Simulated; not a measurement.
**Run report: CH₈OSi₂, molecular dynamics (part 1 of 5)**

CH₈OSi₂, computed with RKS PBE0-D4/6-31G*.

It belongs to a series of runs on one base structure; here: dynamics from the start. Figures and captions count atoms from 1; the log counts them from 0 in places.

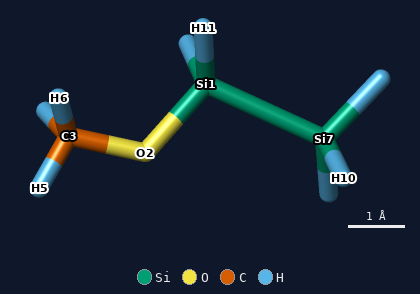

**Figure 1.** The structure as given in the input (stick view, seen on its broad side; atoms are numbered from 1 in the order of the input). Bond lengths as drawn: C–H 1.09 to 1.10 Å, C–O 1.41 Å, H–Si 1.49 to 1.50 Å, O–Si 1.67 Å and Si–Si 2.33 Å.

Input
```yaml
crystal:
  periodic: [false, false, false]
  atoms:
    - { symbol: Si, position_ang: [-0.029378, 0.037974, 0.075491] }
    - { symbol: O, position_ang: [0.048321, -0.392005, 1.682153] }
    - { symbol: C, position_ang: [-1.130711, -0.435912, 2.457826] }
    - { symbol: H, position_ang: [-1.841756, -1.179833, 2.070926] }
    - { symbol: H, position_ang: [-0.856681, -0.716956, 3.479223] }
    - { symbol: H, position_ang: [-1.631448, 0.542551, 2.488885] }
    - { symbol: Si, position_ang: [2.150298, 0.003972, -0.753758] }
    - { symbol: H, position_ang: [2.739074, -1.361789, -0.651252] }
    - { symbol: H, position_ang: [2.130557, 0.402106, -2.192986] }
    - { symbol: H, position_ang: [3.019982, 0.960943, -0.011818] }
    - { symbol: H, position_ang: [-0.629802, 1.402281, -0.077654] }
    - { symbol: H, position_ang: [-0.906157, -0.907332, -0.687736] }
basis:
  gaussian: { orbitals: "6-31G*" }
hamiltonian:
  xc: pbe0
  dispersion: d4
md:
  timestep: 1.0
  n_steps: 250
  ensemble: nve
  temperature: 400.0
  initial_velocities: maxwell_boltzmann
  seed: 741826
```

Launch command:
```bash
dft run input.yaml --threads 2 --pin off --max-ram 3072MiB --backend cpu --events-out ev --progress --plain --runs-dir out
```

Log
```
Engine: dft, aarch64-unknown-linux-gnu
Functional definition: PBE0
  parameter a = 0.25
  parameter kappa = 0.804
  parameter beta = 0.06672455060314922
  exchange = (1 - a)*pbe_x(kappa = kappa, mu = beta*pi^2/3) + a*exact_x
  correlation = pbe_c(beta = beta)
923 factors; integrals over basis functions are off by at most 7.2e-4 eV
mean field evaluation 1: about -18955.4278 eV, gradient 4.1e1 eV
mean field evaluation 2: about -18951.0031 eV, gradient 6.4e1 eV
mean field evaluation 4: about -18958.6456 eV, gradient 2.3e0 eV
mean field evaluation 8: about -18958.6737 eV, gradient 6.2e-2 eV
mean field -18958.67373998 eV, -696.7184092935 hartree, gradient 8.5e-5 eV, S^2 0.000000; 0 other end points of the search recorded, 0 dependent functions left out
the calculation of the forces begins
reference -18958.67376801 eV, -696.7184103237 hartree; 25, 25 occupied and 59, 59 virtual orbitals, 923 factors
md step     0: t =     0.00 fs  T =   400.0 K  F+E_penalty+E_count = -18958.86912103 eV  E_kin = 0.517040 eV  conserved = -18958.35208104 eV  (23 SCF iters)
these checks for a lower state are left out or cut short: starts, cluster_reference, orbital_swaps, neighbouring_geometries, increment
923 factors; integrals over basis functions are off by at most 7.3e-4 eV
mean field evaluation 16: about -18958.6050 eV, gradient 1.7e0 eV
mean field -18958.63490804 eV, -696.7169822461 hartree, gradient 7.3e-6 eV, S^2 0.000000; 0 other end points of the search recorded, 0 dependent functions left out
the calculation of the forces begins
reference -18958.63493611 eV, -696.7169832776 hartree; 25, 25 occupied and 59, 59 virtual orbitals, 923 factors
md step     1: t =     1.00 fs  T =   371.2 K  F+E_penalty+E_count = -18958.83027116 eV  E_kin = 0.479852 eV  conserved = -18958.35041875 eV  (28 SCF iters, 3 dispersion substeps)
[... from here on the SCF iterations and repeated set-up lines of each step are left out, up to the last step ...]
md step     2: t =     2.00 fs  T =   303.3 K  F+E_penalty+E_count = -18958.73876935 eV  E_kin = 0.392075 eV  conserved = -18958.34669443 eV  (28 SCF iters, 3 dispersion substeps)
md step     3: t =     3.00 fs  T =   237.4 K  F+E_penalty+E_count = -18958.65072981 eV  E_kin = 0.306811 eV  conserved = -18958.34391891 eV  (27 SCF iters, 3 dispersion substeps)
md step     4: t =     4.00 fs  T =   204.5 K  F+E_penalty+E_count = -18958.60835325 eV  E_kin = 0.264367 eV  conserved = -18958.34398635 eV  (28 SCF iters, 3 dispersion substeps)
md step     5: t =     5.00 fs  T =   205.8 K  F+E_penalty+E_count = -18958.61187553 eV  E_kin = 0.265989 eV  conserved = -18958.34588649 eV  (28 SCF iters, 3 dispersion substeps)
md step     6: t =     6.00 fs  T =   220.9 K  F+E_penalty+E_count = -18958.63314843 eV  E_kin = 0.285577 eV  conserved = -18958.34757104 eV  (28 SCF iters, 3 dispersion substeps)
md step     7: t =     7.00 fs  T =   230.1 K  F+E_penalty+E_count = -18958.64562313 eV  E_kin = 0.297406 eV  conserved = -18958.34821759 eV  (28 SCF iters, 3 dispersion substeps)
md step     8: t =     8.00 fs  T =   224.5 K  F+E_penalty+E_count = -18958.63830472 eV  E_kin = 0.290247 eV  conserved = -18958.34805809 eV  (28 SCF iters, 3 dispersion substeps)
md step     9: t =     9.00 fs  T =   206.1 K  F+E_penalty+E_count = -18958.61370183 eV  E_kin = 0.266376 eV  conserved = -18958.34732553 eV  (28 SCF iters, 3 dispersion substeps)
md step    10: t =    10.00 fs  T =   183.9 K  F+E_penalty+E_count = -18958.58386065 eV  E_kin = 0.237660 eV  conserved = -18958.34620063 eV  (28 SCF iters, 3 dispersion substeps)
md step    11: t =    11.00 fs  T =   171.0 K  F+E_penalty+E_count = -18958.56635287 eV  E_kin = 0.221043 eV  conserved = -18958.34531013 eV  (28 SCF iters, 3 dispersion substeps)
md step    12: t =    12.00 fs  T =   177.1 K  F+E_penalty+E_count = -18958.57444347 eV  E_kin = 0.228964 eV  conserved = -18958.34547956 eV  (28 SCF iters, 3 dispersion substeps)
md step    13: t =    13.00 fs  T =   199.7 K  F+E_penalty+E_count = -18958.60507448 eV  E_kin = 0.258160 eV  conserved = -18958.34691466 eV  (28 SCF iters, 3 dispersion substeps)
md step    14: t =    14.00 fs  T =   222.0 K  F+E_penalty+E_count = -18958.63589991 eV  E_kin = 0.287019 eV  conserved = -18958.34888141 eV  (28 SCF iters, 3 dispersion substeps)
md step    15: t =    15.00 fs  T =   221.9 K  F+E_penalty+E_count = -18958.63679707 eV  E_kin = 0.286871 eV  conserved = -18958.34992628 eV  (28 SCF iters, 3 dispersion substeps)
md step    16: t =    16.00 fs  T =   188.4 K  F+E_penalty+E_count = -18958.59230176 eV  E_kin = 0.243479 eV  conserved = -18958.34882318 eV  (26 SCF iters, 3 dispersion substeps)
md step    17: t =    17.00 fs  T =   134.4 K  F+E_penalty+E_count = -18958.51973434 eV  E_kin = 0.173788 eV  conserved = -18958.34594668 eV  (28 SCF iters, 3 dispersion substeps)
md step    18: t =    18.00 fs  T =    92.3 K  F+E_penalty+E_count = -18958.46281591 eV  E_kin = 0.119366 eV  conserved = -18958.34344969 eV  (29 SCF iters, 3 dispersion substeps)
md step    19: t =    19.00 fs  T =    89.5 K  F+E_penalty+E_count = -18958.45912774 eV  E_kin = 0.115664 eV  conserved = -18958.34346408 eV  (24 SCF iters, 3 dispersion substeps)
md step    20: t =    20.00 fs  T =   125.8 K  F+E_penalty+E_count = -18958.50853854 eV  E_kin = 0.162593 eV  conserved = -18958.34594509 eV  (29 SCF iters, 3 dispersion substeps)
md step    21: t =    21.00 fs  T =   173.8 K  F+E_penalty+E_count = -18958.57346989 eV  E_kin = 0.224609 eV  conserved = -18958.34886104 eV  (28 SCF iters, 3 dispersion substeps)
md step    22: t =    22.00 fs  T =   200.2 K  F+E_penalty+E_count = -18958.60900662 eV  E_kin = 0.258822 eV  conserved = -18958.35018427 eV  (27 SCF iters, 3 dispersion substeps)
md step    23: t =    23.00 fs  T =   189.7 K  F+E_penalty+E_count = -18958.59442068 eV  E_kin = 0.245208 eV  conserved = -18958.34921308 eV  (28 SCF iters, 3 dispersion substeps)
md step    24: t =    24.00 fs  T =   153.0 K  F+E_penalty+E_count = -18958.54458653 eV  E_kin = 0.197813 eV  conserved = -18958.34677388 eV  (28 SCF iters, 3 dispersion substeps)
md step    25: t =    25.00 fs  T =   118.1 K  F+E_penalty+E_count = -18958.49724316 eV  E_kin = 0.152699 eV  conserved = -18958.34454432 eV  (28 SCF iters, 3 dispersion substeps)
md step    26: t =    26.00 fs  T =   110.7 K  F+E_penalty+E_count = -18958.48697925 eV  E_kin = 0.143102 eV  conserved = -18958.34387724 eV  (27 SCF iters, 3 dispersion substeps)
md step    27: t =    27.00 fs  T =   138.6 K  F+E_penalty+E_count = -18958.52419649 eV  E_kin = 0.179148 eV  conserved = -18958.34504823 eV  (27 SCF iters, 3 dispersion substeps)
md step    28: t =    28.00 fs  T =   188.6 K  F+E_penalty+E_count = -18958.59102207 eV  E_kin = 0.243842 eV  conserved = -18958.34718028 eV  (27 SCF iters, 3 dispersion substeps)
md step    29: t =    29.00 fs  T =   236.4 K  F+E_penalty+E_count = -18958.65461557 eV  E_kin = 0.305632 eV  conserved = -18958.34898313 eV  (26 SCF iters, 3 dispersion substeps)
md step    30: t =    30.00 fs  T =   260.8 K  F+E_penalty+E_count = -18958.68675540 eV  E_kin = 0.337107 eV  conserved = -18958.34964820 eV  (28 SCF iters, 3 dispersion substeps)
md step    31: t =    31.00 fs  T =   253.7 K  F+E_penalty+E_count = -18958.67692650 eV  E_kin = 0.327981 eV  conserved = -18958.34894562 eV  (28 SCF iters, 3 dispersion substeps)
md step    32: t =    32.00 fs  T =   223.7 K  F+E_penalty+E_count = -18958.63626153 eV  E_kin = 0.289130 eV  conserved = -18958.34713112 eV  (28 SCF iters, 3 dispersion substeps)
md step    33: t =    33.00 fs  T =   191.6 K  F+E_penalty+E_count = -18958.59290040 eV  E_kin = 0.247704 eV  conserved = -18958.34519688 eV  (28 SCF iters, 3 dispersion substeps)
md step    34: t =    34.00 fs  T =   179.3 K  F+E_penalty+E_count = -18958.57633019 eV  E_kin = 0.231811 eV  conserved = -18958.34451947 eV  (28 SCF iters, 3 dispersion substeps)
md step    35: t =    35.00 fs  T =   194.5 K  F+E_penalty+E_count = -18958.59697391 eV  E_kin = 0.251369 eV  conserved = -18958.34560538 eV  (25 SCF iters, 3 dispersion substeps)
md step    36: t =    36.00 fs  T =   225.1 K  F+E_penalty+E_count = -18958.63858455 eV  E_kin = 0.291016 eV  conserved = -18958.34756830 eV  (28 SCF iters, 3 dispersion substeps)
md step    37: t =    37.00 fs  T =   249.3 K  F+E_penalty+E_count = -18958.67124174 eV  E_kin = 0.322308 eV  conserved = -18958.34893385 eV  (28 SCF iters, 3 dispersion substeps)
md step    38: t =    38.00 fs  T =   251.7 K  F+E_penalty+E_count = -18958.67402121 eV  E_kin = 0.325354 eV  conserved = -18958.34866746 eV  (28 SCF iters, 3 dispersion substeps)
md step    39: t =    39.00 fs  T =   235.5 K  F+E_penalty+E_count = -18958.65124256 eV  E_kin = 0.304433 eV  conserved = -18958.34680944 eV  (28 SCF iters, 3 dispersion substeps)
md step    40: t =    40.00 fs  T =   221.8 K  F+E_penalty+E_count = -18958.63143666 eV  E_kin = 0.286741 eV  conserved = -18958.34469568 eV  (27 SCF iters, 3 dispersion substeps)
md step    41: t =    41.00 fs  T =   233.6 K  F+E_penalty+E_count = -18958.64627557 eV  E_kin = 0.302011 eV  conserved = -18958.34426422 eV  (27 SCF iters, 3 dispersion substeps)
md step    42: t =    42.00 fs  T =   274.9 K  F+E_penalty+E_count = -18958.70163700 eV  E_kin = 0.355395 eV  conserved = -18958.34624170 eV  (27 SCF iters, 3 dispersion substeps)
md step    43: t =    43.00 fs  T =   323.6 K  F+E_penalty+E_count = -18958.76741258 eV  E_kin = 0.418273 eV  conserved = -18958.34913952 eV  (28 SCF iters, 3 dispersion substeps)
md step    44: t =    44.00 fs  T =   347.3 K  F+E_penalty+E_count = -18958.79957263 eV  E_kin = 0.448882 eV  conserved = -18958.35069040 eV  (27 SCF iters, 3 dispersion substeps)
md step    45: t =    45.00 fs  T =   328.1 K  F+E_penalty+E_count = -18958.77400123 eV  E_kin = 0.424050 eV  conserved = -18958.34995164 eV  (28 SCF iters, 3 dispersion substeps)
md step    46: t =    46.00 fs  T =   273.6 K  F+E_penalty+E_count = -18958.70136683 eV  E_kin = 0.353622 eV  conserved = -18958.34774515 eV  (26 SCF iters, 3 dispersion substeps)
md step    47: t =    47.00 fs  T =   209.1 K  F+E_penalty+E_count = -18958.61564510 eV  E_kin = 0.270232 eV  conserved = -18958.34541310 eV  (27 SCF iters, 3 dispersion substeps)
md step    48: t =    48.00 fs  T =   162.0 K  F+E_penalty+E_count = -18958.55335515 eV  E_kin = 0.209415 eV  conserved = -18958.34394017 eV  (27 SCF iters, 3 dispersion substeps)
md step    49: t =    49.00 fs  T =   149.4 K  F+E_penalty+E_count = -18958.53720204 eV  E_kin = 0.193163 eV  conserved = -18958.34403867 eV  (27 SCF iters, 3 dispersion substeps)
md step    50: t =    50.00 fs  T =   170.1 K  F+E_penalty+E_count = -18958.56550677 eV  E_kin = 0.219858 eV  conserved = -18958.34564848 eV  (27 SCF iters, 3 dispersion substeps)
md step    51: t =    51.00 fs  T =   205.7 K  F+E_penalty+E_count = -18958.61363700 eV  E_kin = 0.265914 eV  conserved = -18958.34772277 eV  (27 SCF iters, 3 dispersion substeps)
md step    52: t =    52.00 fs  T =   232.3 K  F+E_penalty+E_count = -18958.64941930 eV  E_kin = 0.300281 eV  conserved = -18958.34913839 eV  (27 SCF iters, 3 dispersion substeps)
md step    53: t =    53.00 fs  T =   233.2 K  F+E_penalty+E_count = -18958.65069713 eV  E_kin = 0.301495 eV  conserved = -18958.34920236 eV  (27 SCF iters, 3 dispersion substeps)
md step    54: t =    54.00 fs  T =   208.1 K  F+E_penalty+E_count = -18958.61669679 eV  E_kin = 0.268967 eV  conserved = -18958.34772964 eV  (26 SCF iters, 3 dispersion substeps)
md step    55: t =    55.00 fs  T =   173.9 K  F+E_penalty+E_count = -18958.57028971 eV  E_kin = 0.224749 eV  conserved = -18958.34554070 eV  (27 SCF iters, 3 dispersion substeps)
md step    56: t =    56.00 fs  T =   154.7 K  F+E_penalty+E_count = -18958.54448211 eV  E_kin = 0.200029 eV  conserved = -18958.34445338 eV  (28 SCF iters, 3 dispersion substeps)
md step    57: t =    57.00 fs  T =   162.3 K  F+E_penalty+E_count = -18958.55539855 eV  E_kin = 0.209837 eV  conserved = -18958.34556173 eV  (28 SCF iters, 3 dispersion substeps)
md step    58: t =    58.00 fs  T =   184.8 K  F+E_penalty+E_count = -18958.58663384 eV  E_kin = 0.238838 eV  conserved = -18958.34779543 eV  (27 SCF iters, 3 dispersion substeps)
md step    59: t =    59.00 fs  T =   197.5 K  F+E_penalty+E_count = -18958.60453199 eV  E_kin = 0.255335 eV  conserved = -18958.34919681 eV  (27 SCF iters, 3 dispersion substeps)
md step    60: t =    60.00 fs  T =   184.4 K  F+E_penalty+E_count = -18958.58722439 eV  E_kin = 0.238343 eV  conserved = -18958.34888151 eV  (27 SCF iters, 3 dispersion substeps)
md step    61: t =    61.00 fs  T =   148.5 K  F+E_penalty+E_count = -18958.53922405 eV  E_kin = 0.191986 eV  conserved = -18958.34723758 eV  (27 SCF iters, 3 dispersion substeps)
md step    62: t =    62.00 fs  T =   109.2 K  F+E_penalty+E_count = -18958.48636048 eV  E_kin = 0.141139 eV  conserved = -18958.34522147 eV  (27 SCF iters, 3 dispersion substeps)
md step    63: t =    63.00 fs  T =    89.9 K  F+E_penalty+E_count = -18958.46024443 eV  E_kin = 0.116191 eV  conserved = -18958.34405330 eV  (28 SCF iters, 3 dispersion substeps)
md step    64: t =    64.00 fs  T =   103.6 K  F+E_penalty+E_count = -18958.47864732 eV  E_kin = 0.133901 eV  conserved = -18958.34474651 eV  (28 SCF iters, 3 dispersion substeps)
md step    65: t =    65.00 fs  T =   142.3 K  F+E_penalty+E_count = -18958.53083524 eV  E_kin = 0.183881 eV  conserved = -18958.34695389 eV  (28 SCF iters, 3 dispersion substeps)
md step    66: t =    66.00 fs  T =   181.5 K  F+E_penalty+E_count = -18958.58355229 eV  E_kin = 0.234614 eV  conserved = -18958.34893841 eV  (28 SCF iters, 3 dispersion substeps)
md step    67: t =    67.00 fs  T =   198.9 K  F+E_penalty+E_count = -18958.60651335 eV  E_kin = 0.257124 eV  conserved = -18958.34938977 eV  (27 SCF iters, 3 dispersion substeps)
md step    68: t =    68.00 fs  T =   188.7 K  F+E_penalty+E_count = -18958.59230285 eV  E_kin = 0.243954 eV  conserved = -18958.34834863 eV  (28 SCF iters, 3 dispersion substeps)
md step    69: t =    69.00 fs  T =   162.8 K  F+E_penalty+E_count = -18958.55688002 eV  E_kin = 0.210400 eV  conserved = -18958.34647968 eV  (28 SCF iters, 3 dispersion substeps)
md step    70: t =    70.00 fs  T =   142.5 K  F+E_penalty+E_count = -18958.52903523 eV  E_kin = 0.184226 eV  conserved = -18958.34480952 eV  (29 SCF iters, 3 dispersion substeps)
md step    71: t =    71.00 fs  T =   146.5 K  F+E_penalty+E_count = -18958.53387754 eV  E_kin = 0.189325 eV  conserved = -18958.34455235 eV  (26 SCF iters, 3 dispersion substeps)
md step    72: t =    72.00 fs  T =   177.3 K  F+E_penalty+E_count = -18958.57507562 eV  E_kin = 0.229148 eV  conserved = -18958.34592784 eV  (27 SCF iters, 3 dispersion substeps)
md step    73: t =    73.00 fs  T =   219.6 K  F+E_penalty+E_count = -18958.63171557 eV  E_kin = 0.283859 eV  conserved = -18958.34785630 eV  (26 SCF iters, 3 dispersion substeps)
md step    74: t =    74.00 fs  T =   251.1 K  F+E_penalty+E_count = -18958.67373389 eV  E_kin = 0.324551 eV  conserved = -18958.34918264 eV  (27 SCF iters, 3 dispersion substeps)
md step    75: t =    75.00 fs  T =   255.6 K  F+E_penalty+E_count = -18958.67972963 eV  E_kin = 0.330327 eV  conserved = -18958.34940304 eV  (27 SCF iters, 3 dispersion substeps)
md step    76: t =    76.00 fs  T =   230.3 K  F+E_penalty+E_count = -18958.64607548 eV  E_kin = 0.297698 eV  conserved = -18958.34837730 eV  (26 SCF iters, 3 dispersion substeps)
md step    77: t =    77.00 fs  T =   188.1 K  F+E_penalty+E_count = -18958.58945715 eV  E_kin = 0.243131 eV  conserved = -18958.34632580 eV  (28 SCF iters, 3 dispersion substeps)
md step    78: t =    78.00 fs  T =   152.9 K  F+E_penalty+E_count = -18958.54208624 eV  E_kin = 0.197701 eV  conserved = -18958.34438535 eV  (28 SCF iters, 3 dispersion substeps)
md step    79: t =    79.00 fs  T =   146.4 K  F+E_penalty+E_count = -18958.53339140 eV  E_kin = 0.189257 eV  conserved = -18958.34413463 eV  (27 SCF iters, 3 dispersion substeps)
md step    80: t =    80.00 fs  T =   171.1 K  F+E_penalty+E_count = -18958.56695055 eV  E_kin = 0.221118 eV  conserved = -18958.34583252 eV  (26 SCF iters, 3 dispersion substeps)
md step    81: t =    81.00 fs  T =   208.4 K  F+E_penalty+E_count = -18958.61727456 eV  E_kin = 0.269340 eV  conserved = -18958.34793501 eV  (27 SCF iters, 3 dispersion substeps)
md step    82: t =    82.00 fs  T =   235.1 K  F+E_penalty+E_count = -18958.65257244 eV  E_kin = 0.303831 eV  conserved = -18958.34874168 eV  (27 SCF iters, 3 dispersion substeps)
md step    83: t =    83.00 fs  T =   241.7 K  F+E_penalty+E_count = -18958.66029674 eV  E_kin = 0.312452 eV  conserved = -18958.34784477 eV  (26 SCF iters, 3 dispersion substeps)
md step    84: t =    84.00 fs  T =   237.8 K  F+E_penalty+E_count = -18958.65363758 eV  E_kin = 0.307430 eV  conserved = -18958.34620715 eV  (27 SCF iters, 3 dispersion substeps)
md step    85: t =    85.00 fs  T =   241.0 K  F+E_penalty+E_count = -18958.65689960 eV  E_kin = 0.311513 eV  conserved = -18958.34538629 eV  (28 SCF iters, 3 dispersion substeps)
md step    86: t =    86.00 fs  T =   260.0 K  F+E_penalty+E_count = -18958.68221468 eV  E_kin = 0.336022 eV  conserved = -18958.34619258 eV  (28 SCF iters, 3 dispersion substeps)
md step    87: t =    87.00 fs  T =   286.3 K  F+E_penalty+E_count = -18958.71790865 eV  E_kin = 0.370114 eV  conserved = -18958.34779454 eV  (28 SCF iters, 3 dispersion substeps)
md step    88: t =    88.00 fs  T =   302.9 K  F+E_penalty+E_count = -18958.74034610 eV  E_kin = 0.391581 eV  conserved = -18958.34876467 eV  (28 SCF iters, 3 dispersion substeps)
md step    89: t =    89.00 fs  T =   298.3 K  F+E_penalty+E_count = -18958.73430226 eV  E_kin = 0.385562 eV  conserved = -18958.34874015 eV  (28 SCF iters, 3 dispersion substeps)
md step    90: t =    90.00 fs  T =   271.6 K  F+E_penalty+E_count = -18958.69920292 eV  E_kin = 0.351012 eV  conserved = -18958.34819073 eV  (28 SCF iters, 3 dispersion substeps)
md step    91: t =    91.00 fs  T =   229.2 K  F+E_penalty+E_count = -18958.64354291 eV  E_kin = 0.296287 eV  conserved = -18958.34725551 eV  (27 SCF iters, 3 dispersion substeps)
md step    92: t =    92.00 fs  T =   183.3 K  F+E_penalty+E_count = -18958.58271633 eV  E_kin = 0.236914 eV  conserved = -18958.34580222 eV  (28 SCF iters, 3 dispersion substeps)
md step    93: t =    93.00 fs  T =   151.2 K  F+E_penalty+E_count = -18958.53976446 eV  E_kin = 0.195465 eV  conserved = -18958.34429960 eV  (25 SCF iters, 3 dispersion substeps)
md step    94: t =    94.00 fs  T =   149.4 K  F+E_penalty+E_count = -18958.53720289 eV  E_kin = 0.193179 eV  conserved = -18958.34402407 eV  (28 SCF iters, 3 dispersion substeps)
md step    95: t =    95.00 fs  T =   179.8 K  F+E_penalty+E_count = -18958.57822521 eV  E_kin = 0.232446 eV  conserved = -18958.34577878 eV  (28 SCF iters, 3 dispersion substeps)
md step    96: t =    96.00 fs  T =   222.4 K  F+E_penalty+E_count = -18958.63599525 eV  E_kin = 0.287482 eV  conserved = -18958.34851286 eV  (28 SCF iters, 3 dispersion substeps)
md step    97: t =    97.00 fs  T =   247.2 K  F+E_penalty+E_count = -18958.66962088 eV  E_kin = 0.319551 eV  conserved = -18958.35007015 eV  (28 SCF iters, 3 dispersion substeps)
md step    98: t =    98.00 fs  T =   237.3 K  F+E_penalty+E_count = -18958.65597347 eV  E_kin = 0.306745 eV  conserved = -18958.34922889 eV  (28 SCF iters, 3 dispersion substeps)
md step    99: t =    99.00 fs  T =   201.9 K  F+E_penalty+E_count = -18958.60774465 eV  E_kin = 0.260921 eV  conserved = -18958.34682412 eV  (28 SCF iters, 3 dispersion substeps)
md step   100: t =   100.00 fs  T =   166.9 K  F+E_penalty+E_count = -18958.56074227 eV  E_kin = 0.215688 eV  conserved = -18958.34505462 eV  (28 SCF iters, 3 dispersion substeps)
md step   101: t =   101.00 fs  T =   151.7 K  F+E_penalty+E_count = -18958.54138798 eV  E_kin = 0.196088 eV  conserved = -18958.34530036 eV  (28 SCF iters, 3 dispersion substeps)
md step   102: t =   102.00 fs  T =   154.5 K  F+E_penalty+E_count = -18958.54642862 eV  E_kin = 0.199662 eV  conserved = -18958.34676711 eV  (28 SCF iters, 3 dispersion substeps)
md step   103: t =   103.00 fs  T =   159.6 K  F+E_penalty+E_count = -18958.55398235 eV  E_kin = 0.206247 eV  conserved = -18958.34773553 eV  (28 SCF iters, 3 dispersion substeps)
md step   104: t =   104.00 fs  T =   155.5 K  F+E_penalty+E_count = -18958.54856563 eV  E_kin = 0.201005 eV  conserved = -18958.34756063 eV  (28 SCF iters, 3 dispersion substeps)
```

The PBE0-D4/6-31G* dynamics run behind this (12 atoms in its input) took 11 min of wall time on 2 threads of Arm Neoverse V1, with a peak memory of 0.17 GiB. The host was shared, and the program was a development build.
